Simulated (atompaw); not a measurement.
**Beryllium: generating and testing a PAW (atompaw) potential**

Do these settings give a usable potential? It is generated, then checked for scattering, ghosts and hardness.

The numbers are computed with atompaw 4.2.0.5 (PBEsol, scalar-relativistic, spin-unpolarised reference atom).

2 further runs of the same task are left out: 2 set aside as unsound or not needed.

**1. Starting point**

Typed settings, in words:

* element: beryllium (Be, Z = 4)
* type: PAW
* frozen core: [He]
* valence charge: 2
* reference configuration: 2s2 2p0
* partial waves: 2s (bound): rc 3.00 bohr; 2s channel at 3.35 Ry: rc 2.40 bohr; 2p (bound, empty): rc 3.00 bohr; 2p channel at 2.15 Ry: rc 3.00 bohr; 3d channel at 0.25 Ry: rc 3.00 bohr
* local potential: bessel scheme, radius 2.40 bohr
* core correction: smooth core density matched at 1.90 bohr
* augmentation charge: sinc compensation charge, radius 2.25 bohr; PAW radius 3.00 bohr; waves and projectors: modrrkj vanderbiltortho

The nodes and maxima of the atom's own shells, from an earlier all-electron run, set the scale for the radii.

All-electron outer shells of the reference configuration (PBEsol, scalar-relativistic, ld1.x):

| shell | level (eV) | outermost node (bohr) | outermost maximum (bohr) |
| --- | --- | --- | --- |
| 1s | -105.45 | – | 0.27 |
| 2s | -5.54 | 0.60 | 2.04 |
| 2p | -1.97 | – | 2.31 |

**2. Generating the potential**

File Be.input:

```
Be 4
GGA-PBESOL scalarrelativistic loggrid 1500 logderivrange -2 5 176
2 2 0 0 0 0
2 1 0
0 0 0
c
v
v
2
3.00 2.25 2.40 1.90
y
3.35
n
y
2.15
n
y
0.25
n
modrrkj vanderbiltortho sinc
bessel
3.00
2.40
3.00
3.00
3.00
PWSCFOUT
UPFDX 0.0125d0 UPFXMIN -7.d0 UPFZMESH 4.d0
END
```

Launch:

```console
$ atompaw < Be.input > Be.log
```

Output in the file Be (summary file):

```text
 Completed calculations for Be (AE)

 Exchange-correlation type: GGA, Perdew-Burke-Ernzerhof modified (PBEsol)

 Radial integration grid is logarithmic 
 r0 =   1.7861479E-03 h =   7.1445917E-03   n =      1500 rmax =   8.0000000E+01

 Scalar relativistic calculation

 AEatom converged in  21 iterations
   nz     =   4.00
   delta  =       1.227447223143E-17

 All Electron Orbital energies:         
  n  l      occupancy      energy
  1  0      2.0000000E+00 -7.7507503E+00
  2  0      2.0000000E+00 -4.0742303E-01
  2  1      0.0000000E+00 -1.4466569E-01

 Total energy
   Total                    :      -29.07035780733996

 ---
 Completed calculations for Be (SC)

 Exchange-correlation type: GGA, Perdew-Burke-Ernzerhof modified (PBEsol)

 Radial integration grid is logarithmic 
 r0 =   1.7861479E-03 h =   7.1445917E-03   n =      1500 rmax =   8.0000000E+01

 Scalar relativistic calculation

 SCatom converged in   1 iterations
   nz     =   4.00
   delta  =       4.711998192462E-20

 Valence Electron Orbital energies:         
  n  l      occupancy      energy
   2  0      2.0000000E+00 -4.0742303E-01
   2  1      0.0000000E+00 -1.4466569E-01

 Total energy
   Total                    :      -29.07035780733586
   Valence                  :       -6.33519415335894

 PAW parameters: 
       lmax =            2
         rc =    3.0104459872666647     
        irc =         1041
   rc_shape =    2.2616808543868818     
    rc_vloc =    2.4120060448830491     
    rc_core =    1.9050158824151420     
   Vloc: truncated form - Vps(r)=A.sin(qr)/r for r<rc
   Projector type: modified RKKJ projectors + Vanderbilt ortho.
   Sinc^2 compensation charge shape zeroed at   2.2617E+00

 Number of basis functions     5
 No.   n  nodes  l      Energy         Cp coeff         Occ
  1    2    1    0   -0.4074230E+00 -0.4272685E+02  0.2000000E+01
  2  999    2    0    0.3350000E+01 -0.1154764E+01  0.0000000E+00
  3    2    0    1   -0.1446657E+00  0.1032596E+02  0.0000000E+00
  4  999    1    1    0.2150000E+01  0.1206818E+01  0.0000000E+00
  5  999    0    2    0.2500000E+00  0.3532712E+02  0.0000000E+00

 Eigenvalues of overlap operator (in the basis of projectors):
    1        1.87903807E-01
    2        1.87559886E+00
    3        2.46854938E+00
    4        2.72696605E+00
    5        3.80041615E+00

 Orbital leakage outside PAW augmentation regions
   orb  is_core?  %out_of_sphere
   1 0    T           0.00
   2 0    F          30.93
   2 1    F          47.35

 Summary of PAW energies
   Total valence energy     :     -6.33519472083368
   Smooth energy            :      1.18486524782806
   One center               :     -7.52005996866175
   Smooth kinetic           :      0.67446354538090
   Vloc energy              :      0.43578250909409
   Smooth exch-corr         :     -0.87660940157619
   One-center xc            :     -4.34807034997244
```

It took 0.67 s on 1 thread, shared host.

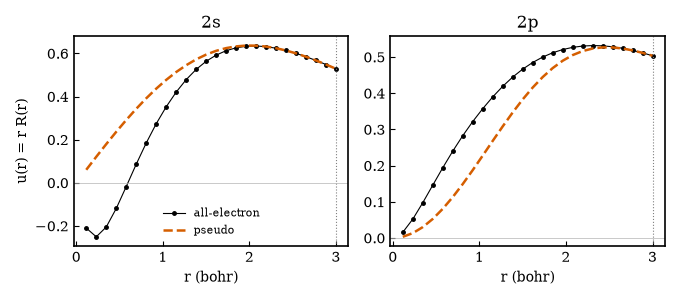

All-electron and pseudo partial waves (2s, 2p), with the matching radii dotted. The curves join 26 sampled radii.

**3. Scattering by logarithmic derivatives**

Taken from the files of the generation run. The phase is arctan(r·u′/u) with u = r·R, unwrapped, with energies in Ry. A pole is an energy at which the radial function vanishes at the test radius. The pseudo phase is shifted by a multiple of π to meet the all-electron one at the reference energy. Levels narrower than the energy grid can be missing from the poles. The last column is the largest difference on the grid between −1 and +1 Ry.

```tsv
channel	radius (bohr)	reference (Ry)	poles AE	poles PS	window around the reference with phases within 0.05 rad (Ry)	largest difference near zero (rad)
s	3.01	-0.41	0.23, 4.62	0.31	below 0.7	0.061
p	3.01	-0.14	0.49, 4.04	0.49, 4.23	the whole range	0.004
d	3.01	0.25	2.42	2.52	below 3.4	0.027
```

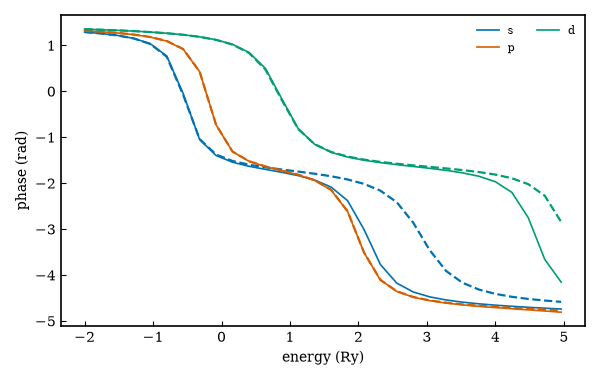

Phases by channel: all-electron solid, pseudo dashed.

**4. Plane-wave convergence, by spherical Bessel functions**

This step uses the generator's waves and projectors in a separate script. Basis: spherical Bessel functions vanishing at 20 bohr, q² up to the cutoff; potential fixed at the reference.

All-electron valence levels (Ry): 2s -0.4074, 2p -0.1447. The lowest levels of each channel (Ry) by cutoff; the last column sums, over occupied levels, occupation times the distance from the level at 400 Ry. A positive value at high cutoff is not a bound level.

```
cutoff (Ry)     s #1     p #1    d #1    f #1  Σ f·Δε (mRy)
          6  -0.4074  -0.1445  0.0659  0.1136           0.0
          8  -0.4074  -0.1446  0.0659  0.1136           0.0
         10  -0.4074  -0.1446  0.0659  0.1136           0.0
        400  -0.4074  -0.1447  0.0659  0.1136           0.0
```

The sum stays within 10 mRy from 6 Ry or less and within 1 mRy from 6 Ry or less. The sum leaves out empty levels, which can need more. Ghost test: no level below the all-electron spectrum of its channel (s, p, d, f tested).

**5. Summary of results**

| quantity | value |
| --- | --- |
| cutoffs for 10 and 1 mRy, occupied levels | 6 Ry or less and 6 Ry or less |
| bound ghosts | none found |
| largest phase difference near zero energy, channels read | 0.061 rad |
| lowest eigenvalue of the overlap (Bessel basis) | 0.410 (s) |
| share of valence orbitals outside the PAW sphere | 2s 31 %, 2p 47 % |
| UPF file | written |

**Reading.** The potential is soft on the atom at that tolerance: the looser tolerance needs 6 Ry or less. No bound ghost shows below the valence levels. Near zero energy the largest phase difference among the channels read is 0.06 rad, in the s channel. These are tests on the free atom; a crystal test is still owed.
